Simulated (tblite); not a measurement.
Energy and gradient calculation, with input and output: GeHOF3

The run: energy and gradient calculation of GeHOF3, multiplicity 3, SMILES [OH][Ge]([F])([F])[F]. Method and program: GFN1-xTB, R-SCC (tblite 0.8.0).

The geometry is that of the parent species in another charge or spin state. The geometry comes from this level: GFN2-xTB.

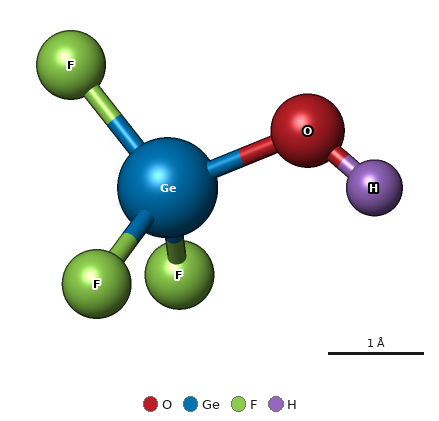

Fig. 1: The structure as given in the input (ball-and-stick view, seen at a tilt). Sticks mark near contacts. Bond lengths as drawn: F–Ge 1.67 to 1.69 Å, Ge–O 1.68 Å and H–O 0.96 Å.

### Input file (run.py)
```python
import json
import numpy as np
from tblite.interface import Calculator

symbols = ["O", "Ge", "F", "F", "F", "H"]
numbers = np.array([8, 32, 9, 9, 9, 1])
positions = np.array([  # bohr
    [-1.540032, 0.567863, 1.959835],
    [0.571982, -0.244058, -0.256152],
    [3.134149, -1.401742, 1.185690],
    [-0.522131, -2.464241, -2.278877],
    [1.471284, 2.213795, -2.093439],
    [-3.115251, 1.328383, 1.482963],
])

calculator = Calculator("GFN1-xTB", numbers, positions, charge=0, uhf=2)
calculator.set("accuracy", 0.1)
wfn = calculator.singlepoint()

print(f"Energy: {wfn.get('energy') * 627.5095:.8f} kcal/mol")
eps = np.atleast_2d(wfn.get("orbital-energies")) * 27.211386
occ = np.atleast_2d(wfn.get("orbital-occupations"))
filled = occ.sum(axis=0) if eps.shape[0] == 1 else occ[0]
homo = np.nonzero(filled > 0.5)[0].max()
print(f"HOMO {eps[0, homo]:.4f} eV")
if homo + 1 < eps.shape[1]:
    print(f"LUMO {eps[0, homo + 1]:.4f} eV, gap {eps[0, homo + 1] - eps[0, homo]:.4f} eV")
mu = wfn.get("dipole") * 2.541746
print(f"|mu|: {np.linalg.norm(mu):.4f} D, components " + " ".join(f"{c:.4f}" for c in mu))
q = wfn.get("charges")
g = wfn.get("gradient")
print("atom     charge      dE/dx        dE/dy        dE/dz   (Eh/bohr)")
for i, s in enumerate(symbols):
    print(f"{s:<2}{i + 1:<3} {q[i]:9.4f} {g[i, 0]:12.7f} {g[i, 1]:12.7f} {g[i, 2]:12.7f}")
print(f"gradient norm {np.linalg.norm(g):.6f} Eh/bohr")
out = {k: np.asarray(wfn.get(k)).tolist() for k in ("energy", "gradient", "charges", "dipole", "orbital-energies", "orbital-occupations")}
out.update(symbols=symbols, positions=(positions * 0.529177210903).tolist())
json.dump(out, open("results.json", "w"))
```

Run on 1 thread of Intel Xeon @ 2.50GHz (Skylake/Cascade Lake), 189 GiB of memory available, shared host.

Run as:
```bash
python run.py
```

### What the program printed
```
------------------------------------------------------------
  cycle        total energy    energy error   density error
------------------------------------------------------------
      1     -21.11467797654  -2.1160559E+01   7.0094156E-01
      2     -20.69386965663   4.2080832E-01   7.3102370E-01
      3     -21.69749050083  -1.0036208E+00   3.7186213E-01
      4     -21.93621766420  -2.3872716E-01   2.6692346E-01
      5     -22.01119095225  -7.4973288E-02   1.7889716E-01
      6     -21.92328540905   8.7905543E-02   2.4034799E-01
      7     -22.02510018529  -1.0181478E-01   1.5747562E-01
      8     -21.82707384370   1.9802634E-01   2.9299350E-01
      9     -21.85896211005  -3.1888266E-02   2.6810564E-01
     10     -21.97805395344  -1.1909184E-01   2.0298758E-01
     11     -22.06550781433  -8.7453861E-02   8.8804552E-02
     12     -22.08246191610  -1.6954102E-02   3.8333425E-02
     13     -22.08209856294   3.6335316E-04   3.8136478E-02
     14     -22.08587118586  -3.7726229E-03   1.3370067E-02
     15     -22.08612386027  -2.5267440E-04   9.7280975E-03
     16     -22.08633211797  -2.0825770E-04   4.5771208E-03
     17     -22.08636522408  -3.3106113E-05   3.1199198E-03
     18     -22.08638183887  -1.6614790E-05   1.9986276E-03
     19     -22.08639028103  -8.4421603E-06   1.0596710E-03
     20     -22.08639349569  -3.2146646E-06   9.9850937E-05
     21     -22.08639352310  -2.7402962E-08   2.7078935E-05
     22     -22.08639351682   6.2754459E-09   5.3849470E-05
     23     -22.08639352503  -8.2081399E-09   7.1366894E-06
     24     -22.08639352516  -1.2807888E-10   2.6597695E-06
     25     -22.08639352518  -2.0218494E-11   1.8369117E-07
------------------------------------------------------------

 total:                                   0.015 sec
Energy: -13859.42175779 kcal/mol
HOMO -5.9948 eV
LUMO -4.4297 eV, gap 1.5651 eV
|mu|: 2.3183 D, components -2.0950 0.9403 0.3184
atom     charge      dE/dx        dE/dy        dE/dz   (Eh/bohr)
O 1     -0.4426    0.0491628   -0.0171968   -0.0745442
Ge2      0.8255    0.0004034   -0.0004882    0.0013394
F 3     -0.2131   -0.0708792    0.0327562   -0.0545101
F 4     -0.2194    0.0444890    0.0812226    0.0647559
F 5     -0.2204   -0.0298362   -0.0929023    0.0585146
H 6      0.2700    0.0066602   -0.0033915    0.0044445
gradient norm 0.207678 Eh/bohr
```

### Key numbers

- outcome: converged
- total energy: −22.086394 hartree
- basis functions: 27
- largest force: 5.851 eV/Å
- dipole moment: 2.32 D
- peak memory: 0.068 GiB

### Notes

The record of the run, not the program, notes: no spin polarisation.

The tblite run behind this (6 atoms in its input) took 0.37 s on one thread of Intel Xeon at 2.5 GHz (Skylake/Cascade Lake). The machine was shared with other jobs, which can slow a run.
